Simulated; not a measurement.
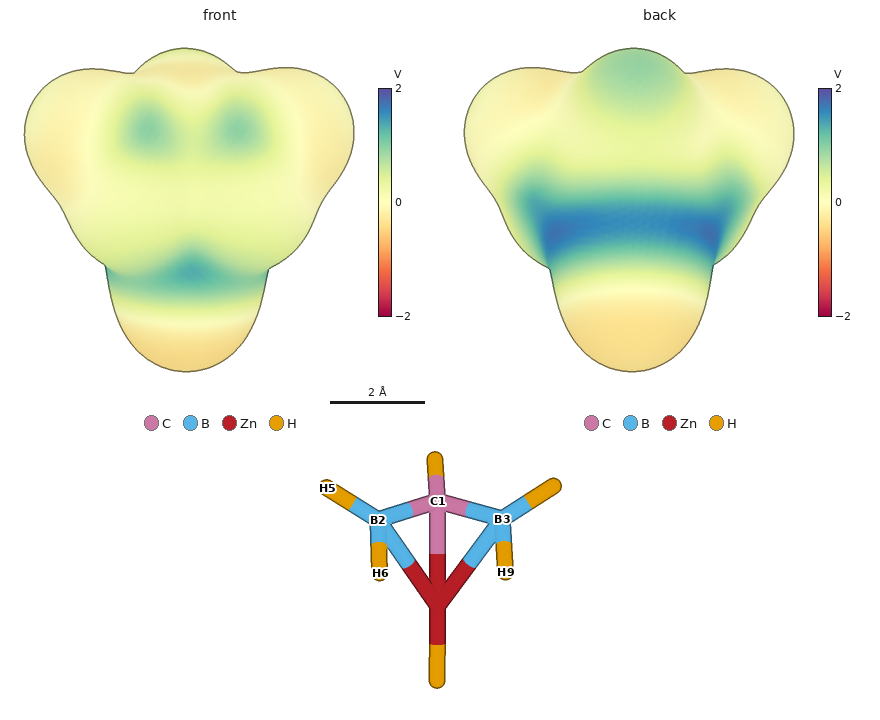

CH6B2Zn. The electrostatic potential painted on the density surface at 0.002 e/bohr³, seen from the front and from behind; the colour scale runs from red (negative) to blue (positive). The bare structure is drawn below in the same view.

Geometry: PBE-D3(BJ)/def2-SVP.

All numbers below come from isolated molecule in a Gaussian basis; Kohn-Sham density functional theory, functional PBE0.

```yaml
atoms:
  - { symbol: C, position_ang: [0.1288, -0.1834, 0.6379] }
  - { symbol: B, position_ang: [-1.0426, -0.9999, 1.1408] }
  - { symbol: B, position_ang: [-0.0631, 0.1997, -0.8140] }
  - { symbol: Zn, position_ang: [-1.3766, 1.2805, 0.7820] }
  - { symbol: H, position_ang: [-0.9737, -1.9387, 1.9087] }
  - { symbol: H, position_ang: [-2.1943, -0.6947, 0.7709] }
  - { symbol: H, position_ang: [1.1345, -0.2955, 1.0730] }
  - { symbol: H, position_ang: [0.8120, 0.2484, -1.6552] }
  - { symbol: H, position_ang: [-1.2026, 0.5198, -1.2084] }
  - { symbol: H, position_ang: [-2.3094, 2.4733, 1.0465] }
```

> Where is the surface potential most negative and most positive?

The most negative region (about −0.4 V) lies over H10, the most positive (about +1.7 V) over Zn4.

Run time: the run behind this (10 atoms in its input) took 8.1 s of wall time on 2 threads of Arm Neoverse V1. Launch command: `dft run input.yaml --threads 2 --pin off --max-ram 4350MiB --events-out events.jsonl --progress --plain --runs-dir runs`. The host was shared, and the program was a development build.
